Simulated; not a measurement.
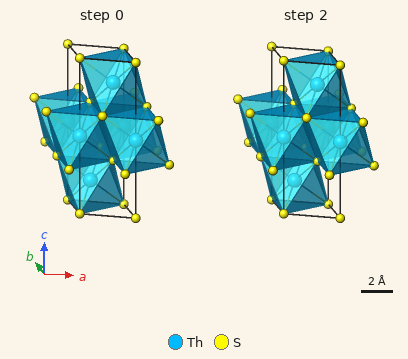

The structure of crystalline ThS (built on the CuPt type) (coarse preliminary run) before (left) and after (right) a relaxation, at one scale.

Style: polyhedral. Shown: the conventional cell (3 times the calculation's cell), slightly off an axis. Lengths and directions refer to the drawn axes.

Case: volume 22.965 Å^3/atom.

Level of theory: DFT PBEsol, scalar-relativistic, plane waves, PAW. (plane-wave cutoff 420 eV; k-point mesh 8 × 8 × 8; occupations gaussian; smearing width 0.05 eV; no spin polarisation; cell relaxed at fixed volume; force threshold 0.04 eV/Å; at most 40 steps)

What changed between the two?

The atoms keep their places relative to the cell (all moves are under 0.005 Å). The drawn cell changes at constant volume: a = b 3.883 → 3.916 Å (+0.9 %), c 10.555 → 10.373 Å (−1.7 %). The space group stays R-3m (No. 166). Over 1 accepted move (2 points after the start) the energy falls by 3.7 meV per cell of the calculation. All forces vanish by symmetry, so only the cell relaxes. Pressure: −2.40 GPa at the start and −2.27 GPa at the end. At 1 point the geometry stayed and the basis and grid were re-selected for the new cell (energy shift of less than 0.05 meV per cell of the calculation at most each time). The run took of the order of 19 core-seconds on a shared host.
